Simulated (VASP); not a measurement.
# Run report: ZnSe, band-structure calculation

ZnSe (I-4m2, 2 atoms in the cell), computed with DFT, r2SCAN, plane waves, PAW (VASP 6.6.1).

The structure was built on a prototype by a generator. The geometry comes from this level: r2SCAN (a point of a series of strains). It belongs to a series of runs on one base structure; here: epitaxial_xy strain +3.0%.

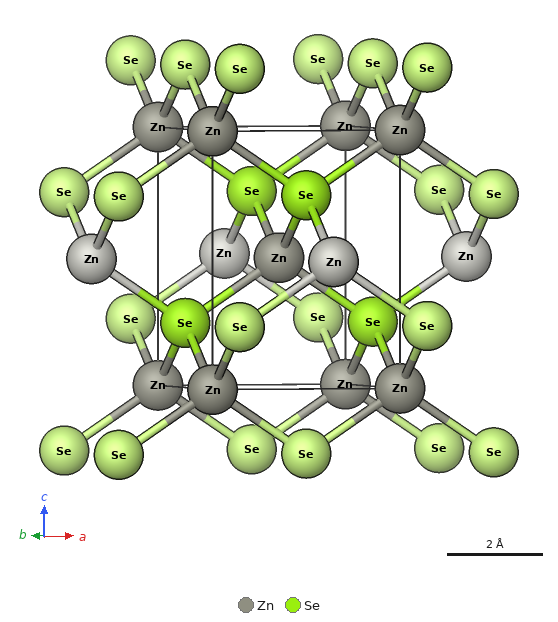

The structure as given in the input (ball-and-stick view of the cell 2 times as large as that of the calculation, set on its symmetry axes, seen at an oblique angle; neighbours outside the cell are drawn fainter).

**Key numbers**

| quantity | value |
| --- | --- |
| outcome | converged |
| space group (tolerance 0.01 Å) | I-4m2 (119) |
| electrons treated | 18 |
| free energy | −24.8903 eV |
| Fermi energy | 1.394 eV |
| band gap | 1.62 eV |
| pressure | −1.36 GPa |
| largest force (length of the vector) | under 0.001 eV/Å |
| hardware | 1 CPU thread, shared host |
| wall time | 2.9 min |
| peak memory | 0.21 GiB |

**INCAR**
```
ENCUT = 520.000000
SIGMA = 0.010000
EDIFF = 1.00e-07
ALGO = Normal
METAGGA = R2SCAN
PREC = Accurate
IBRION = -1
ISIF = 2
ISMEAR = 0
NBANDS = 16
NELM = 120
NSW = 0
LASPH = .TRUE.
LCHARG = .FALSE.
LWAVE = .FALSE.
LREAL = .FALSE.
```

**KPOINTS**
```
KPOINTS created by Atomic Simulation Environment
0
Gamma
8 8 8
0 0 0
```

**KPOINTS_OPT**
```
special points
6
Reciprocal
0.0000000000 0.0000000000 0.0000000000 1
-0.5000000000 -0.5000000000 0.0000000000 1
-0.3750000000 -0.3750000000 0.2500000000 1
-0.3750000000 0.0000000000 0.3750000000 1
0.0000000000 0.0000000000 0.5000000000 1
-0.5000000000 -0.2500000000 0.2500000000 1
```

**POSCAR**
```
Zn Se
 1.0000000000000000
     0.0000000000000000    2.9173933049000000    2.7298907214999999
     2.9173933049000000    0.0000000000000000    2.7298907214999999
     2.9173933049000000    2.9173933049000000    0.0000000000000000
 Zn  Se
   1   1
Cartesian
  0.0000000000000000  0.0000000000000000  0.0000000000000000
  1.4586966524500000  1.4586966524500000  1.3649453607499997
```

Launch command:
```bash
mpirun -np 1 vasp_std
```

**OSZICAR**
```
N       E                     dE             d eps       ncg     rms          rms(c)
DAV:   1     0.681419965675E+02    0.68142E+02   -0.89472E+03  1888   0.131E+03
DAV:   2    -0.219937337800E+02   -0.90136E+02   -0.84591E+02  2160   0.259E+02
DAV:   3    -0.276411631958E+02   -0.56474E+01   -0.56255E+01  2320   0.638E+01
DAV:   4    -0.276840153667E+02   -0.42852E-01   -0.42849E-01  2304   0.599E+00
DAV:   5    -0.276841970903E+02   -0.18172E-03   -0.18172E-03  2368   0.347E-01    0.482E+00
DAV:   6    -0.249021291469E+02    0.27821E+01   -0.13299E+00  1944   0.317E+01    0.456E+00
DAV:   7    -0.248734593811E+02    0.28670E-01   -0.30503E-01  2336   0.851E+00    0.215E+00
DAV:   8    -0.248881547815E+02   -0.14695E-01   -0.33912E-02  2360   0.172E+00    0.540E-01
DAV:   9    -0.248902088401E+02   -0.20541E-02   -0.41257E-03  2464   0.140E+00    0.855E-02
DAV:  10    -0.248903442018E+02   -0.13536E-03   -0.98373E-04  2360   0.395E-01    0.548E-02
DAV:  11    -0.248903149292E+02    0.29273E-04   -0.38347E-04  2528   0.412E-01    0.452E-02
DAV:  12    -0.248903022877E+02    0.12641E-04   -0.11509E-04  2328   0.248E-01    0.770E-03
DAV:  13    -0.248903105698E+02   -0.82821E-05   -0.11576E-05  2504   0.636E-02    0.473E-03
DAV:  14    -0.248903093644E+02    0.12054E-05   -0.24261E-06  2272   0.262E-02    0.101E-03
DAV:  15    -0.248903100971E+02   -0.73272E-06   -0.11470E-07  1600   0.344E-03    0.228E-04
DAV:  16    -0.248903100910E+02    0.60666E-08   -0.17574E-08  1016   0.186E-03
   1 F= -.24890310E+02 E0= -.24890310E+02  d E =-.336252E-83
       N       E                     dE             ncg
DAV:   1     0.165994009083E+04   -0.31006E+04      192
DAV:   2     0.112633779037E+04   -0.53360E+03      216
DAV:   3     0.109348502603E+04   -0.32853E+02      256
DAV:   4     0.109324460692E+04   -0.24042E+00      224
DAV:   5     0.109324357322E+04   -0.10337E-02      256
DAV:   6     0.109324356491E+04   -0.83067E-05      240
DAV:   7     0.109324356482E+04   -0.92565E-07      256
```

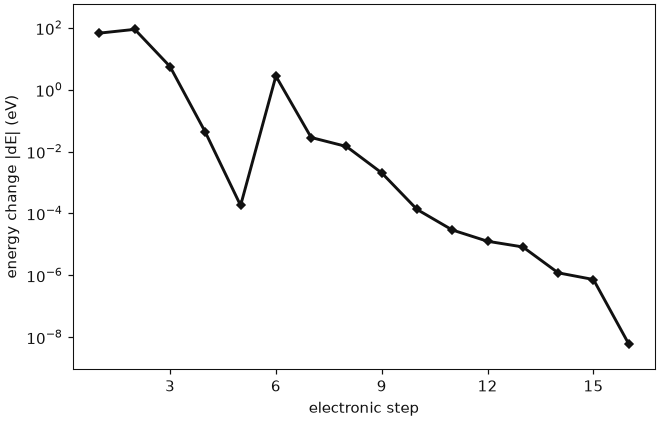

Convergence of the self-consistent field: energy change |dE| against the electronic step. It takes 16 electronic steps. The density is held fixed in the first few steps, and dE rises again when its update begins.

**Parts of OUTCAR**
```
k-points           NKPTS =     59   k-points in BZ     NKDIM =     59   number of bands    NBANDS=     16

   NELECT =      18.0000    total number of electrons

   dimension x,y,z NGX =    30 NGY =   30 NGZ =   32
   dimension x,y,z NGXF=    60 NGYF=   60 NGZF=   64

  energy-cutoff  :      520.00
  volume of cell :       46.47
      direct lattice vectors                 reciprocal lattice vectors
     0.000000000  2.917393305  2.729890721    -0.171385874  0.171385874  0.183157515
     2.917393305  0.000000000  2.729890721     0.171385874 -0.171385874  0.183157515
     2.917393305  2.917393305  0.000000000     0.171385874  0.171385874 -0.183157515

 k-points in reciprocal lattice and weights: KPOINTS created by Atomic Simulation Env
   0.00000000  0.00000000  0.00000000       0.002
   0.12500000  0.00000000  0.00000000       0.016
   0.25000000  0.00000000  0.00000000       0.016
   0.37500000  0.00000000  0.00000000       0.016
   0.50000000  0.00000000  0.00000000       0.008
   0.12500000  0.12500000  0.00000000       0.004
   0.25000000  0.12500000  0.00000000       0.016
   0.37500000  0.12500000  0.00000000       0.016
   0.50000000  0.12500000  0.00000000       0.016
  -0.37500000  0.12500000  0.00000000       0.016
  -0.25000000  0.12500000  0.00000000       0.016
  -0.12500000  0.12500000  0.00000000       0.008
   0.25000000  0.25000000  0.00000000       0.004
   0.37500000  0.25000000  0.00000000       0.016
   0.50000000  0.25000000  0.00000000       0.016
  -0.37500000  0.25000000  0.00000000       0.016
  -0.25000000  0.25000000  0.00000000       0.008
   0.37500000  0.37500000  0.00000000       0.004
   0.50000000  0.37500000  0.00000000       0.016
  -0.37500000  0.37500000  0.00000000       0.008
   0.50000000  0.50000000  0.00000000       0.002
   0.12500000  0.00000000  0.12500000       0.008
   0.25000000  0.00000000  0.12500000       0.031
   0.37500000  0.00000000  0.12500000       0.031
   0.50000000  0.00000000  0.12500000       0.031
  -0.37500000 -0.00000000  0.12500000       0.031
  -0.25000000 -0.00000000  0.12500000       0.031
  -0.12500000 -0.00000000  0.12500000       0.016
   0.37500000  0.25000000  0.12500000       0.016
   0.50000000  0.25000000  0.12500000       0.031
  -0.37500000  0.25000000  0.12500000       0.031
  -0.25000000  0.25000000  0.12500000       0.031
  -0.12500000  0.25000000  0.12500000       0.016
   0.50000000  0.37500000  0.12500000       0.016
  -0.37500000  0.37500000  0.12500000       0.031
  -0.25000000  0.37500000  0.12500000       0.016
  -0.37500000  0.50000000  0.12500000       0.008
   0.25000000  0.00000000  0.25000000       0.008
   0.37500000  0.00000000  0.25000000       0.031
   0.50000000  0.00000000  0.25000000       0.031
  -0.37500000 -0.00000000  0.25000000       0.031
  -0.25000000 -0.00000000  0.25000000       0.016
   0.37500000  0.12500000  0.25000000       0.016
   0.50000000  0.12500000  0.25000000       0.031
  -0.37500000  0.12500000  0.25000000       0.016
  -0.37500000  0.37500000  0.25000000       0.016
  -0.25000000  0.37500000  0.25000000       0.031
  -0.12500000  0.37500000  0.25000000       0.016
  -0.25000000  0.50000000  0.25000000       0.008
   0.37500000  0.00000000  0.37500000       0.008
   0.50000000  0.00000000  0.37500000       0.031
  -0.37500000 -0.00000000  0.37500000       0.016
   0.50000000  0.12500000  0.37500000       0.016
  -0.37500000  0.12500000  0.37500000       0.031
  -0.25000000  0.12500000  0.37500000       0.016
  -0.12500000  0.50000000  0.37500000       0.008
   0.50000000  0.00000000  0.50000000       0.004
  -0.37500000  0.12500000  0.50000000       0.008
  -0.25000000  0.25000000  0.50000000       0.004

 E-fermi :   1.3944

 k-point     1 :       0.0000    0.0000    0.0000
  band No.  band energies     occupation
      1     -12.4477      2.00000
      2      -5.5060      2.00000
      3      -5.5060      2.00000
      4      -5.4801      2.00000
      5      -5.1195      2.00000
      6      -5.1129      2.00000
      7       1.0445      2.00000
      8       1.0445      2.00000
      9       1.2600      2.00000
     10       2.8796      0.00000
     11       7.4438      0.00000
     12       7.4860      0.00000
     13       7.4861      0.00000
     14      11.6182      0.00000
     15      12.5234      0.00000
     16      13.5141      0.00000

 k-point     2 :       0.1250    0.0000    0.0000
  band No.  band energies     occupation
      1     -12.3474      2.00000
      2      -5.4947      2.00000
      3      -5.4913      2.00000
      4      -5.4649      2.00000
      5      -5.1192      2.00000
      6      -5.1152      2.00000
      7      -0.1248      2.00000
      8       0.8787      2.00000
      9       1.0660      2.00000
     10       3.8115      0.00000
     11       7.3094      0.00000
     12       7.7125      0.00000
     13       7.7854      0.00000
     14      11.9197      0.00000
     15      12.3175      0.00000
     16      12.7738      0.00000

 k-point     3 :       0.2500    0.0000    0.0000
  band No.  band energies     occupation
      1     -12.0877      2.00000
      2      -5.4594      2.00000
      3      -5.4460      2.00000
      4      -5.4135      2.00000
      5      -5.1173      2.00000
      6      -5.1134      2.00000
      7      -1.8574      2.00000
      8       0.5220      2.00000
      9       0.7881      2.00000
     10       4.3159      0.00000
     11       7.8880      0.00000
     12       7.9554      0.00000
     13       8.4673      0.00000
     14      11.9247      0.00000
     15      11.9843      0.00000
     16      12.8147      0.00000

 k-point     4 :       0.3750    0.0000    0.0000
  band No.  band energies     occupation
      1     -11.7974      2.00000
      2      -5.4343      2.00000
      3      -5.4034      2.00000
      4      -5.2283      2.00000
      5      -5.1097      2.00000
      6      -5.0982      2.00000
      7      -3.3081      2.00000
      8       0.2089      2.00000
      9       0.5455      2.00000
     10       4.1776      0.00000
     11       7.8396      0.00000
     12       8.3197      0.00000
     13       9.6535      0.00000
     14      12.0443      0.00000
     15      13.2925      0.00000
     16      13.4139      0.00000

 k-point     5 :       0.5000    0.0000    0.0000
  band No.  band energies     occupation
      1     -11.6660      2.00000
      2      -5.4263      2.00000
      3      -5.3909      2.00000
      4      -5.1148      2.00000
      5      -5.0887      2.00000
      6      -4.9698      2.00000
      7      -4.0273      2.00000
      8       0.0885      2.00000
      9       0.4524      2.00000
     10       4.0812      0.00000
     11       7.7380      0.00000
     12       8.3311      0.00000
     13      10.1650      0.00000
     14      12.6402      0.00000
     15      14.4593      0.00000
     16      15.1767      0.00000

 [... the levels of 53 k-points are left out ...]

 k-point    59 :      -0.2500    0.2500    0.5000
  band No.  band energies     occupation
      1     -11.4260      2.00000
      2      -5.3898      2.00000
      3      -5.2628      2.00000
      4      -5.1475      2.00000
      5      -5.1295      2.00000
      6      -4.8491      2.00000
      7      -3.5700      2.00000
      8      -1.5628      2.00000
      9      -1.5099      2.00000
     10       7.2844      0.00000
     11       7.4124      0.00000
     12       9.2652      0.00000
     13       9.7751      0.00000
     14      12.9465      0.00000
     15      14.7704      0.00000
     16      15.6602      0.00000

  Total       -0.6072493     -0.6072493      0.0292928      0.0000000      0.0000000      0.0000000
  in kB      -20.9368997    -20.9368997      1.0099643      0.0000000      0.0000000      0.0000000
  external PRESSURE =     -13.6212784 kB  Pullay stress =       0.0000000 kB

 POSITION                                       TOTAL-FORCE (eV/Angst)
 -----------------------------------------------------------------------------------
      0.00000      0.00000      0.00000        -0.000000     -0.000000     -0.000000
      1.45870      1.45870      1.36495         0.000000      0.000000      0.000000
 -----------------------------------------------------------------------------------
    total drift:                                0.001257      0.001257      0.001752

  FREE ENERGIE OF THE ION-ELECTRON SYSTEM (eV)
  ---------------------------------------------------
  free  energy   TOTEN  =       -24.8903100910 eV

  energy  without entropy=      -24.8903100910  energy(sigma->0) =      -24.89031009
```

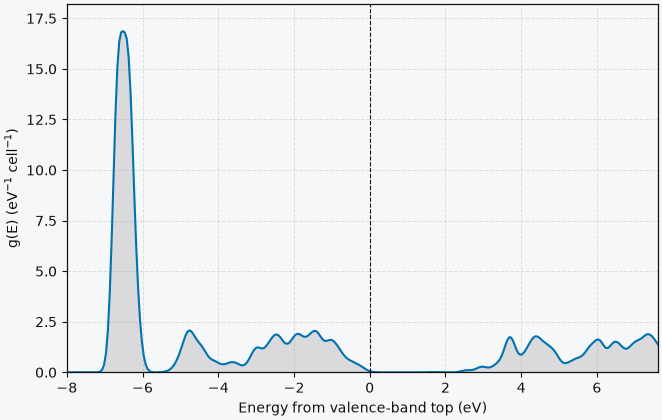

Density of states (the curve is built from the levels of the k mesh with Gaussians 0.3 eV wide, which also blur the band edges), with energies from the valence-band top. There is a gap of 1.62 eV on the k-point mesh. Small ripples come from the finite k-point mesh.

Hardware: one MPI rank of Intel Xeon Platinum 8488C. The machine was shared with other jobs.
